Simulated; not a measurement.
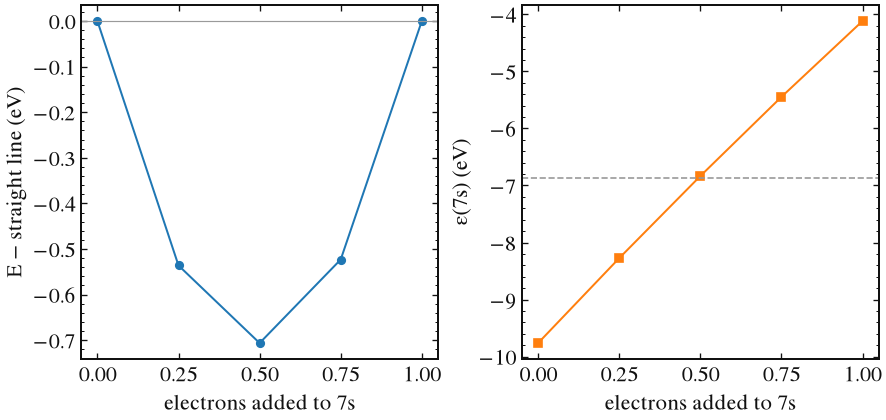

The occupation of the 7s shell is varied from No⁺ ([Rn] 5f14 7s1) to No ([Rn] 5f14 7s2), with spherical fractional occupations. The plot shows the total energy less the straight line between the end points, and the eigenvalue of 7s (the dashed line is minus the energy to take the whole electron out). The values are computed.

> Was this Hartree-Fock or a semilocal functional, and how does the plot tell?

It was a semilocal functional (LDA, GGA or meta-GGA): scalar-relativistic Kohn-Sham, PBE, spin-unpolarised, spherical densities, finite nucleus, computed with the in-house radial solver. The curve is convex (below the straight line), with the largest deviation among the points computed, −0.71 eV, at 0.5. The end points differ by 6.86 eV, the energy to take the electron out. The eigenvalue, which is the slope of the energy (Janak's theorem), moves from −9.76 eV at 0 to −4.12 eV at 1; for a straight line it would stay constant, and a parabola would sag by an eighth of this change, scaled to a whole electron, 0.71 eV. Convexity is the delocalisation error: fractional charges are too low in energy. For an s shell Hartree-Fock would as a rule bend the other way.

Run times: 5 timed runs behind this took 0.2 to 0.21 s of wall time each (median 0.21 s), on one thread (processor not recorded).
